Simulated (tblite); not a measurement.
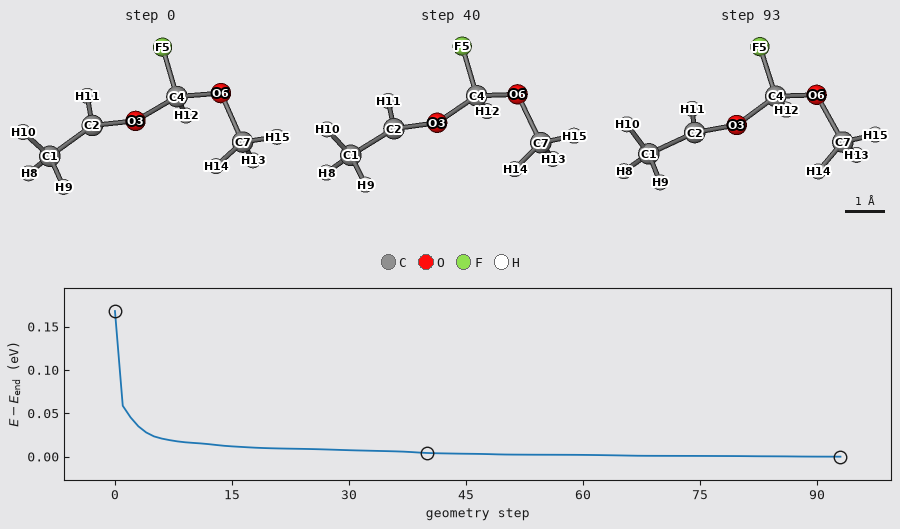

Frames of a relaxation of C$_{4}$H$_{8}$FO$_{2}$ (multiplicity 2), marked on the history of the run. Style: ball-and-stick. Shown at a tilt.

Method: GFN2-xTB geometry optimisation, gas phase in tblite 0.8.0. 

Describe the path.

The energy falls by 0.168 eV in 93 geometry steps. H11 moves most after the best rigid fit: 0.43 Å. Largest moves by element: H 0.43 Å, C 0.22 Å, F 0.21 Å, O 0.16 Å. Some distances before and after: O3–C4 1.429 → 1.369 Å, C4–O6 1.421 → 1.362 Å, C4–H12 1.083 → 1.117 Å, C7–H13 1.083 → 1.096 Å. Bond angles that change, for instance: C2–O3–C4 112.3° → 116.3°, F5–C4–H12 109.0° → 105.5°, O6–C7–H15 108.0° → 105.6°. Cost: 0.44 s on 1 thread of Arm Neoverse V1, on a shared host. From step 0 to 40: H11 moves most (0.19 Å), energy −0.164 eV. From step 40 to 93: H11 moves most (0.25 Å), energy −0.004 eV.

```tsv
step	E − E(0), eV
0	0.0000
1	-0.1093
2	-0.1227
3	-0.1330
4	-0.1401
5	-0.1446
6	-0.1472
7	-0.1490
8	-0.1504
9	-0.1514
10	-0.1521
14	-0.1555
19	-0.1581
23	-0.1589
27	-0.1597
32	-0.1610
36	-0.1619
41	-0.1641
45	-0.1647
49	-0.1654
54	-0.1658
58	-0.1659
62	-0.1662
67	-0.1670
71	-0.1671
76	-0.1672
80	-0.1674
84	-0.1676
89	-0.1680
93	-0.1681
```
